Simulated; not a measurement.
## Molecular dynamics, with input and output: ZnSiH4ClF (part 1 of 5)

- system: ZnSiH4ClF
- method: RHF/def2-SVP

It belongs to a series of runs on one base structure; here: dynamics from the highest image of the converged band. Figures and captions count atoms from 1; the log counts them from 0 in places.

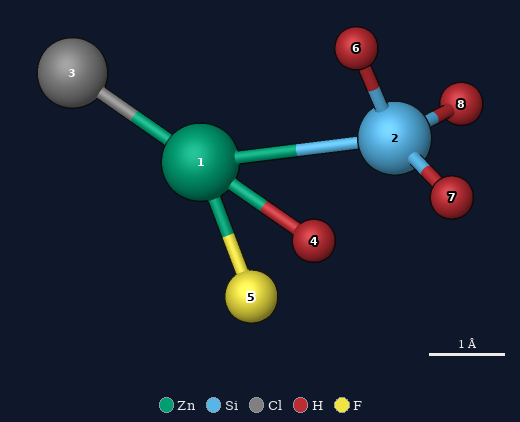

Fig. 1: The starting structure (ball-and-stick view, seen at a tilt; atoms are numbered from 1 in the order of the input). Sticks mark near contacts. Bond lengths as drawn: Cl–Zn 2.14 Å, F–Zn 1.93 Å, H–Si 1.48 to 1.49 Å, H–Zn 1.89 Å and Si–Zn 2.79 Å.

Summary:

| quantity | value |
| --- | --- |
| outcome | finished |
| mean temperature over the second half | 1407 K |
| trajectory | 200 steps, 100 fs |
| ensemble | nve |
| temperature in the input | 300.0 K |
| time step | 0.5 fs |
| potential energy (last step) | −71497.2358 eV |
| mean-field energy (last step) | −71497.2358 eV |
| largest force (length of the vector) (last step) | 4.072 eV/Å |
| hardware | 2 threads of Arm Neoverse V2, 24 GiB of memory available, shared host |
| wall time | 3.5 min (CPU time 6.5 min) |
| peak memory | 0.21 GiB |

Remarks:

So short a trajectory is not equilibrated.

Input file:
```yaml
crystal:
  periodic: [false, false, false]
  atoms:
    - { symbol: Zn, position_ang: [-0.048833, -1.264508, -0.981381] }
    - { symbol: Si, position_ang: [0.214496, 0.854581, 0.819434] }
    - { symbol: Cl, position_ang: [0.977832, -3.067176, -1.507288] }
    - { symbol: H, position_ang: [-0.970597, 0.311333, -0.504128] }
    - { symbol: F, position_ang: [-1.598351, -0.181071, -1.38819] }
    - { symbol: H, position_ang: [1.674375, 0.558939, 0.790768] }
    - { symbol: H, position_ang: [0.047561, 2.313116, 0.611717] }
    - { symbol: H, position_ang: [-0.296683, 0.474885, 2.15897] }
basis:
  gaussian: { orbitals: def2-SVP }
hamiltonian:
  xc: hf
md:
  timestep: 0.5
  n_steps: 200
  ensemble: nve
  temperature: 300.0
  initial_velocities: maxwell_boltzmann
  seed: 9456
```

Command:
```bash
dft run input.yaml --threads 2 --pin off --max-ram 3072MiB --backend cpu --events-out ev --progress --plain --runs-dir out
```

Log:
```
Engine: dft, aarch64-unknown-linux-gnu
Functional definition: HF
  exchange = exact_x
  correlation = 0
1021 factors; integrals over basis functions are off by at most 2.4e-4 eV
mean field evaluation 1: about -71493.5810 eV, gradient 3.1e1 eV
mean field evaluation 2: about -71493.7515 eV, gradient 3.2e1 eV
mean field evaluation 4: about -71496.2480 eV, gradient 2.7e0 eV
mean field evaluation 8: about -71496.2883 eV, gradient 2.8e-1 eV
mean field -71496.28863630 eV, -2627.4401454592 hartree, gradient 2.6e-5 eV, S^2 0.000000; 0 other end points of the search recorded, 0 dependent functions left out
the calculation of the forces begins
reference -71496.28863630 eV, -2627.4401454592 hartree; 37, 37 occupied and 64, 64 virtual orbitals, 1021 factors
md step     0: t =     0.00 fs  T =   300.0 K  F+E_penalty+E_count = -71496.28863630 eV  E_kin = 0.232668 eV  conserved = -71496.05596831 eV  (41 SCF iters)
these checks for a lower state are left out or cut short: starts, cluster_reference, orbital_swaps, neighbouring_geometries, increment
1021 factors; integrals over basis functions are off by at most 2.4e-4 eV
mean field evaluation 16: about -71496.0333 eV, gradient 1.3e0 eV
mean field -71496.28679799 eV, -2627.4400779024 hartree, gradient 9.9e-6 eV, S^2 0.000000; 0 other end points of the search recorded, 0 dependent functions left out
the calculation of the forces begins
reference -71496.28679799 eV, -2627.4400779024 hartree; 37, 37 occupied and 64, 64 virtual orbitals, 1021 factors
md step     1: t =     0.50 fs  T =   297.7 K  F+E_penalty+E_count = -71496.28679799 eV  E_kin = 0.230846 eV  conserved = -71496.05595152 eV  (40 SCF iters)
[... from here on the SCF iterations and repeated set-up lines of each step are left out, up to the last step ...]
md step     2: t =     1.00 fs  T =   290.9 K  F+E_penalty+E_count = -71496.28155870 eV  E_kin = 0.225639 eV  conserved = -71496.05592015 eV  (39 SCF iters)
md step     3: t =     1.50 fs  T =   280.5 K  F+E_penalty+E_count = -71496.27338769 eV  E_kin = 0.217510 eV  conserved = -71496.05587764 eV  (39 SCF iters)
md step     4: t =     2.00 fs  T =   267.0 K  F+E_penalty+E_count = -71496.26293619 eV  E_kin = 0.207108 eV  conserved = -71496.05582814 eV  (39 SCF iters)
md step     5: t =     2.50 fs  T =   251.7 K  F+E_penalty+E_count = -71496.25097190 eV  E_kin = 0.195196 eV  conserved = -71496.05577588 eV  (39 SCF iters)
md step     6: t =     3.00 fs  T =   235.4 K  F+E_penalty+E_count = -71496.23831214 eV  E_kin = 0.182588 eV  conserved = -71496.05572463 eV  (40 SCF iters)
md step     7: t =     3.50 fs  T =   219.3 K  F+E_penalty+E_count = -71496.22576331 eV  E_kin = 0.170086 eV  conserved = -71496.05567744 eV  (40 SCF iters)
md step     8: t =     4.00 fs  T =   204.3 K  F+E_penalty+E_count = -71496.21407180 eV  E_kin = 0.158435 eV  conserved = -71496.05563637 eV  (39 SCF iters)
md step     9: t =     4.50 fs  T =   191.2 K  F+E_penalty+E_count = -71496.20389035 eV  E_kin = 0.148288 eV  conserved = -71496.05560233 eV  (40 SCF iters)
md step    10: t =     5.00 fs  T =   180.8 K  F+E_penalty+E_count = -71496.19576178 eV  E_kin = 0.140187 eV  conserved = -71496.05557525 eV  (40 SCF iters)
md step    11: t =     5.50 fs  T =   173.5 K  F+E_penalty+E_count = -71496.19011952 eV  E_kin = 0.134565 eV  conserved = -71496.05555409 eV  (39 SCF iters)
md step    12: t =     6.00 fs  T =   169.9 K  F+E_penalty+E_count = -71496.18730355 eV  E_kin = 0.131766 eV  conserved = -71496.05553705 eV  (39 SCF iters)
md step    13: t =     6.50 fs  T =   170.3 K  F+E_penalty+E_count = -71496.18758910 eV  E_kin = 0.132067 eV  conserved = -71496.05552179 eV  (39 SCF iters)
md step    14: t =     7.00 fs  T =   175.0 K  F+E_penalty+E_count = -71496.19122447 eV  E_kin = 0.135719 eV  conserved = -71496.05550580 eV  (39 SCF iters)
md step    15: t =     7.50 fs  T =   184.4 K  F+E_penalty+E_count = -71496.19847309 eV  E_kin = 0.142986 eV  conserved = -71496.05548681 eV  (39 SCF iters)
md step    16: t =     8.00 fs  T =   198.8 K  F+E_penalty+E_count = -71496.20965258 eV  E_kin = 0.154189 eV  conserved = -71496.05546403 eV  (40 SCF iters)
md step    17: t =     8.50 fs  T =   218.8 K  F+E_penalty+E_count = -71496.22515551 eV  E_kin = 0.169716 eV  conserved = -71496.05543941 eV  (39 SCF iters)
md step    18: t =     9.00 fs  T =   245.0 K  F+E_penalty+E_count = -71496.24542817 eV  E_kin = 0.190005 eV  conserved = -71496.05542301 eV  (39 SCF iters)
md step    19: t =     9.50 fs  T =   277.7 K  F+E_penalty+E_count = -71496.27084807 eV  E_kin = 0.215411 eV  conserved = -71496.05543667 eV  (39 SCF iters)
md step    20: t =    10.00 fs  T =   317.1 K  F+E_penalty+E_count = -71496.30141832 eV  E_kin = 0.245892 eV  conserved = -71496.05552605 eV  (43 SCF iters)
md step    21: t =    10.50 fs  T =   361.5 K  F+E_penalty+E_count = -71496.33613736 eV  E_kin = 0.280367 eV  conserved = -71496.05577053 eV  (38 SCF iters)
md step    22: t =    11.00 fs  T =   407.0 K  F+E_penalty+E_count = -71496.37192266 eV  E_kin = 0.315642 eV  conserved = -71496.05628028 eV  (38 SCF iters)
md step    23: t =    11.50 fs  T =   444.9 K  F+E_penalty+E_count = -71496.40219658 eV  E_kin = 0.345055 eV  conserved = -71496.05714166 eV  (38 SCF iters)
md step    24: t =    12.00 fs  T =   461.3 K  F+E_penalty+E_count = -71496.41604160 eV  E_kin = 0.357791 eV  conserved = -71496.05825087 eV  (38 SCF iters)
md step    25: t =    12.50 fs  T =   440.2 K  F+E_penalty+E_count = -71496.40042377 eV  E_kin = 0.341386 eV  conserved = -71496.05903785 eV  (38 SCF iters)
md step    26: t =    13.00 fs  T =   374.8 K  F+E_penalty+E_count = -71496.34910520 eV  E_kin = 0.290674 eV  conserved = -71496.05843075 eV  (38 SCF iters)
md step    27: t =    13.50 fs  T =   285.6 K  F+E_penalty+E_count = -71496.27739830 eV  E_kin = 0.221537 eV  conserved = -71496.05586123 eV  (39 SCF iters)
md step    28: t =    14.00 fs  T =   224.8 K  F+E_penalty+E_count = -71496.22735851 eV  E_kin = 0.174355 eV  conserved = -71496.05300384 eV  (39 SCF iters)
md step    29: t =    14.50 fs  T =   243.3 K  F+E_penalty+E_count = -71496.24159454 eV  E_kin = 0.188684 eV  conserved = -71496.05291012 eV  (39 SCF iters)
md step    30: t =    15.00 fs  T =   342.2 K  F+E_penalty+E_count = -71496.32125333 eV  E_kin = 0.265409 eV  conserved = -71496.05584388 eV  (39 SCF iters)
md step    31: t =    15.50 fs  T =   469.2 K  F+E_penalty+E_count = -71496.42269829 eV  E_kin = 0.363861 eV  conserved = -71496.05883730 eV  (39 SCF iters)
md step    32: t =    16.00 fs  T =   565.4 K  F+E_penalty+E_count = -71496.49835838 eV  E_kin = 0.438522 eV  conserved = -71496.05983651 eV  (37 SCF iters)
md step    33: t =    16.50 fs  T =   604.4 K  F+E_penalty+E_count = -71496.52792548 eV  E_kin = 0.468745 eV  conserved = -71496.05918045 eV  (38 SCF iters)
md step    34: t =    17.00 fs  T =   591.3 K  F+E_penalty+E_count = -71496.51652928 eV  E_kin = 0.458556 eV  conserved = -71496.05797373 eV  (38 SCF iters)
md step    35: t =    17.50 fs  T =   545.1 K  F+E_penalty+E_count = -71496.47963020 eV  E_kin = 0.422737 eV  conserved = -71496.05689360 eV  (39 SCF iters)
md step    36: t =    18.00 fs  T =   485.3 K  F+E_penalty+E_count = -71496.43247494 eV  E_kin = 0.376358 eV  conserved = -71496.05611647 eV  (39 SCF iters)
md step    37: t =    18.50 fs  T =   426.9 K  F+E_penalty+E_count = -71496.38666790 eV  E_kin = 0.331083 eV  conserved = -71496.05558515 eV  (39 SCF iters)
md step    38: t =    19.00 fs  T =   380.7 K  F+E_penalty+E_count = -71496.35048624 eV  E_kin = 0.295290 eV  conserved = -71496.05519602 eV  (39 SCF iters)
md step    39: t =    19.50 fs  T =   354.9 K  F+E_penalty+E_count = -71496.33015598 eV  E_kin = 0.275282 eV  conserved = -71496.05487371 eV  (40 SCF iters)
md step    40: t =    20.00 fs  T =   356.2 K  F+E_penalty+E_count = -71496.33085213 eV  E_kin = 0.276256 eV  conserved = -71496.05459600 eV  (39 SCF iters)
md step    41: t =    20.50 fs  T =   390.1 K  F+E_penalty+E_count = -71496.35696949 eV  E_kin = 0.302557 eV  conserved = -71496.05441204 eV  (39 SCF iters)
md step    42: t =    21.00 fs  T =   460.1 K  F+E_penalty+E_count = -71496.41133987 eV  E_kin = 0.356859 eV  conserved = -71496.05448115 eV  (39 SCF iters)
md step    43: t =    21.50 fs  T =   564.4 K  F+E_penalty+E_count = -71496.49287507 eV  E_kin = 0.437759 eV  conserved = -71496.05511563 eV  (42 SCF iters)
md step    44: t =    22.00 fs  T =   690.3 K  F+E_penalty+E_count = -71496.59212009 eV  E_kin = 0.535355 eV  conserved = -71496.05676477 eV  (38 SCF iters)
md step    45: t =    22.50 fs  T =   806.7 K  F+E_penalty+E_count = -71496.68536722 eV  E_kin = 0.625649 eV  conserved = -71496.05971790 eV  (38 SCF iters)
md step    46: t =    23.00 fs  T =   863.0 K  F+E_penalty+E_count = -71496.73245430 eV  E_kin = 0.669286 eV  conserved = -71496.06316839 eV  (38 SCF iters)
md step    47: t =    23.50 fs  T =   810.1 K  F+E_penalty+E_count = -71496.69220026 eV  E_kin = 0.628272 eV  conserved = -71496.06392823 eV  (38 SCF iters)
md step    48: t =    24.00 fs  T =   660.0 K  F+E_penalty+E_count = -71496.57000340 eV  E_kin = 0.511859 eV  conserved = -71496.05814465 eV  (38 SCF iters)
md step    49: t =    24.50 fs  T =   533.4 K  F+E_penalty+E_count = -71496.46333517 eV  E_kin = 0.413703 eV  conserved = -71496.04963190 eV  (39 SCF iters)
md step    50: t =    25.00 fs  T =   574.3 K  F+E_penalty+E_count = -71496.49547654 eV  E_kin = 0.445365 eV  conserved = -71496.05011111 eV  (39 SCF iters)
md step    51: t =    25.50 fs  T =   773.8 K  F+E_penalty+E_count = -71496.65925917 eV  E_kin = 0.600107 eV  conserved = -71496.05915263 eV  (38 SCF iters)
md step    52: t =    26.00 fs  T =   977.5 K  F+E_penalty+E_count = -71496.82307294 eV  E_kin = 0.758121 eV  conserved = -71496.06495214 eV  (38 SCF iters)
md step    53: t =    26.50 fs  T =  1064.6 K  F+E_penalty+E_count = -71496.88975922 eV  E_kin = 0.825675 eV  conserved = -71496.06408458 eV  (37 SCF iters)
md step    54: t =    27.00 fs  T =  1028.4 K  F+E_penalty+E_count = -71496.85803385 eV  E_kin = 0.797616 eV  conserved = -71496.06041805 eV  (38 SCF iters)
md step    55: t =    27.50 fs  T =   926.6 K  F+E_penalty+E_count = -71496.77567824 eV  E_kin = 0.718637 eV  conserved = -71496.05704088 eV  (38 SCF iters)
md step    56: t =    28.00 fs  T =   822.1 K  F+E_penalty+E_count = -71496.69236231 eV  E_kin = 0.637560 eV  conserved = -71496.05480259 eV  (39 SCF iters)
md step    57: t =    28.50 fs  T =   760.1 K  F+E_penalty+E_count = -71496.64304907 eV  E_kin = 0.589469 eV  conserved = -71496.05358021 eV  (40 SCF iters)
md step    58: t =    29.00 fs  T =   766.3 K  F+E_penalty+E_count = -71496.64746750 eV  E_kin = 0.594297 eV  conserved = -71496.05317098 eV  (39 SCF iters)
md step    59: t =    29.50 fs  T =   849.2 K  F+E_penalty+E_count = -71496.71220174 eV  E_kin = 0.658594 eV  conserved = -71496.05360796 eV  (39 SCF iters)
md step    60: t =    30.00 fs  T =   999.0 K  F+E_penalty+E_count = -71496.83001815 eV  E_kin = 0.774811 eV  conserved = -71496.05520764 eV  (39 SCF iters)
md step    61: t =    30.50 fs  T =  1182.6 K  F+E_penalty+E_count = -71496.97560875 eV  E_kin = 0.917209 eV  conserved = -71496.05840017 eV  (39 SCF iters)
md step    62: t =    31.00 fs  T =  1338.2 K  F+E_penalty+E_count = -71497.10088513 eV  E_kin = 1.037842 eV  conserved = -71496.06304321 eV  (38 SCF iters)
md step    63: t =    31.50 fs  T =  1385.3 K  F+E_penalty+E_count = -71497.14119298 eV  E_kin = 1.074402 eV  conserved = -71496.06679066 eV  (37 SCF iters)
md step    64: t =    32.00 fs  T =  1277.8 K  F+E_penalty+E_count = -71497.05520508 eV  E_kin = 0.991042 eV  conserved = -71496.06416293 eV  (37 SCF iters)
md step    65: t =    32.50 fs  T =  1093.0 K  F+E_penalty+E_count = -71496.90100311 eV  E_kin = 0.847724 eV  conserved = -71496.05327959 eV  (35 SCF iters)
md step    66: t =    33.00 fs  T =  1026.5 K  F+E_penalty+E_count = -71496.84302537 eV  E_kin = 0.796118 eV  conserved = -71496.04690731 eV  (38 SCF iters)
md step    67: t =    33.50 fs  T =  1179.3 K  F+E_penalty+E_count = -71496.96986679 eV  E_kin = 0.914617 eV  conserved = -71496.05525017 eV  (36 SCF iters)
md step    68: t =    34.00 fs  T =  1417.2 K  F+E_penalty+E_count = -71497.16458357 eV  E_kin = 1.099135 eV  conserved = -71496.06544861 eV  (37 SCF iters)
md step    69: t =    34.50 fs  T =  1551.1 K  F+E_penalty+E_count = -71497.26984332 eV  E_kin = 1.203002 eV  conserved = -71496.06684129 eV  (36 SCF iters)
md step    70: t =    35.00 fs  T =  1526.0 K  F+E_penalty+E_count = -71497.24617094 eV  E_kin = 1.183487 eV  conserved = -71496.06268393 eV  (36 SCF iters)
md step    71: t =    35.50 fs  T =  1399.8 K  F+E_penalty+E_count = -71497.14369287 eV  E_kin = 1.085608 eV  conserved = -71496.05808471 eV  (37 SCF iters)
md step    72: t =    36.00 fs  T =  1255.5 K  F+E_penalty+E_count = -71497.02868189 eV  E_kin = 0.973739 eV  conserved = -71496.05494305 eV  (36 SCF iters)
md step    73: t =    36.50 fs  T =  1155.9 K  F+E_penalty+E_count = -71496.94976472 eV  E_kin = 0.896450 eV  conserved = -71496.05331427 eV  (37 SCF iters)
md step    74: t =    37.00 fs  T =  1135.1 K  F+E_penalty+E_count = -71496.93321447 eV  E_kin = 0.880320 eV  conserved = -71496.05289444 eV  (38 SCF iters)
md step    75: t =    37.50 fs  T =  1202.1 K  F+E_penalty+E_count = -71496.98592140 eV  E_kin = 0.932335 eV  conserved = -71496.05358652 eV  (38 SCF iters)
md step    76: t =    38.00 fs  T =  1342.1 K  F+E_penalty+E_count = -71497.09651679 eV  E_kin = 1.040914 eV  conserved = -71496.05560301 eV  (38 SCF iters)
md step    77: t =    38.50 fs  T =  1513.2 K  F+E_penalty+E_count = -71497.23280838 eV  E_kin = 1.173546 eV  conserved = -71496.05926220 eV  (36 SCF iters)
md step    78: t =    39.00 fs  T =  1644.0 K  F+E_penalty+E_count = -71497.33920050 eV  E_kin = 1.275038 eV  conserved = -71496.06416242 eV  (37 SCF iters)
md step    79: t =    39.50 fs  T =  1650.5 K  F+E_penalty+E_count = -71497.34743764 eV  E_kin = 1.280041 eV  conserved = -71496.06739680 eV  (36 SCF iters)
md step    80: t =    40.00 fs  T =  1497.7 K  F+E_penalty+E_count = -71497.22472341 eV  E_kin = 1.161558 eV  conserved = -71496.06316508 eV  (37 SCF iters)
md step    81: t =    40.50 fs  T =  1289.6 K  F+E_penalty+E_count = -71497.05158675 eV  E_kin = 1.000178 eV  conserved = -71496.05140849 eV  (37 SCF iters)
md step    82: t =    41.00 fs  T =  1230.8 K  F+E_penalty+E_count = -71497.00163497 eV  E_kin = 0.954521 eV  conserved = -71496.04711384 eV  (38 SCF iters)
md step    83: t =    41.50 fs  T =  1388.7 K  F+E_penalty+E_count = -71497.13421457 eV  E_kin = 1.076982 eV  conserved = -71496.05723226 eV  (36 SCF iters)
md step    84: t =    42.00 fs  T =  1599.1 K  F+E_penalty+E_count = -71497.30664183 eV  E_kin = 1.240202 eV  conserved = -71496.06644015 eV  (35 SCF iters)
md step    85: t =    42.50 fs  T =  1684.5 K  F+E_penalty+E_count = -71497.37287360 eV  E_kin = 1.306450 eV  conserved = -71496.06642310 eV  (37 SCF iters)
md step    86: t =    43.00 fs  T =  1615.0 K  F+E_penalty+E_count = -71497.31426282 eV  E_kin = 1.252498 eV  conserved = -71496.06176507 eV  (36 SCF iters)
md step    87: t =    43.50 fs  T =  1460.8 K  F+E_penalty+E_count = -71497.19021417 eV  E_kin = 1.132975 eV  conserved = -71496.05723908 eV  (37 SCF iters)
md step    88: t =    44.00 fs  T =  1305.9 K  F+E_penalty+E_count = -71497.06713210 eV  E_kin = 1.012807 eV  conserved = -71496.05432492 eV  (38 SCF iters)
md step    89: t =    44.50 fs  T =  1209.0 K  F+E_penalty+E_count = -71496.99059914 eV  E_kin = 0.937661 eV  conserved = -71496.05293860 eV  (38 SCF iters)
md step    90: t =    45.00 fs  T =  1199.5 K  F+E_penalty+E_count = -71496.98310365 eV  E_kin = 0.930311 eV  conserved = -71496.05279290 eV  (38 SCF iters)
md step    91: t =    45.50 fs  T =  1280.6 K  F+E_penalty+E_count = -71497.04703079 eV  E_kin = 0.993169 eV  conserved = -71496.05386205 eV  (38 SCF iters)
md step    92: t =    46.00 fs  T =  1429.3 K  F+E_penalty+E_count = -71497.16491874 eV  E_kin = 1.108494 eV  conserved = -71496.05642491 eV  (38 SCF iters)
md step    93: t =    46.50 fs  T =  1593.1 K  F+E_penalty+E_count = -71497.29628109 eV  E_kin = 1.235556 eV  conserved = -71496.06072482 eV  (37 SCF iters)
md step    94: t =    47.00 fs  T =  1690.6 K  F+E_penalty+E_count = -71497.37699127 eV  E_kin = 1.311180 eV  conserved = -71496.06581123 eV  (37 SCF iters)
md step    95: t =    47.50 fs  T =  1639.7 K  F+E_penalty+E_count = -71497.33926495 eV  E_kin = 1.271723 eV  conserved = -71496.06754239 eV  (36 SCF iters)
md step    96: t =    48.00 fs  T =  1439.2 K  F+E_penalty+E_count = -71497.17629402 eV  E_kin = 1.116195 eV  conserved = -71496.06009862 eV  (36 SCF iters)
md step    97: t =    48.50 fs  T =  1244.3 K  F+E_penalty+E_count = -71497.01328086 eV  E_kin = 0.965059 eV  conserved = -71496.04822199 eV  (35 SCF iters)
md step    98: t =    49.00 fs  T =  1252.5 K  F+E_penalty+E_count = -71497.02052902 eV  E_kin = 0.971388 eV  conserved = -71496.04914063 eV  (35 SCF iters)
md step    99: t =    49.50 fs  T =  1449.3 K  F+E_penalty+E_count = -71497.18533956 eV  E_kin = 1.123981 eV  conserved = -71496.06135829 eV  (35 SCF iters)
md step   100: t =    50.00 fs  T =  1628.6 K  F+E_penalty+E_count = -71497.33085259 eV  E_kin = 1.263096 eV  conserved = -71496.06775646 eV  (36 SCF iters)
md step   101: t =    50.50 fs  T =  1650.9 K  F+E_penalty+E_count = -71497.34569242 eV  E_kin = 1.280339 eV  conserved = -71496.06535358 eV  (36 SCF iters)
md step   102: t =    51.00 fs  T =  1531.0 K  F+E_penalty+E_count = -71497.24758494 eV  E_kin = 1.187397 eV  conserved = -71496.06018794 eV  (37 SCF iters)
md step   103: t =    51.50 fs  T =  1354.8 K  F+E_penalty+E_count = -71497.10675652 eV  E_kin = 1.050741 eV  conserved = -71496.05601591 eV  (37 SCF iters)
md step   104: t =    52.00 fs  T =  1202.3 K  F+E_penalty+E_count = -71496.98600870 eV  E_kin = 0.932422 eV  conserved = -71496.05358677 eV  (35 SCF iters)
md step   105: t =    52.50 fs  T =  1123.4 K  F+E_penalty+E_count = -71496.92390815 eV  E_kin = 0.871270 eV  conserved = -71496.05263851 eV  (38 SCF iters)
md step   106: t =    53.00 fs  T =  1138.5 K  F+E_penalty+E_count = -71496.93593879 eV  E_kin = 0.882990 eV  conserved = -71496.05294865 eV  (28 SCF iters)
md step   107: t =    53.50 fs  T =  1240.9 K  F+E_penalty+E_count = -71497.01697999 eV  E_kin = 0.962356 eV  conserved = -71496.05462352 eV  (38 SCF iters)
md step   108: t =    54.00 fs  T =  1395.1 K  F+E_penalty+E_count = -71497.14000566 eV  E_kin = 1.082001 eV  conserved = -71496.05800491 eV  (37 SCF iters)
md step   109: t =    54.50 fs  T =  1534.0 K  F+E_penalty+E_count = -71497.25274661 eV  E_kin = 1.189720 eV  conserved = -71496.06302651 eV  (36 SCF iters)
```
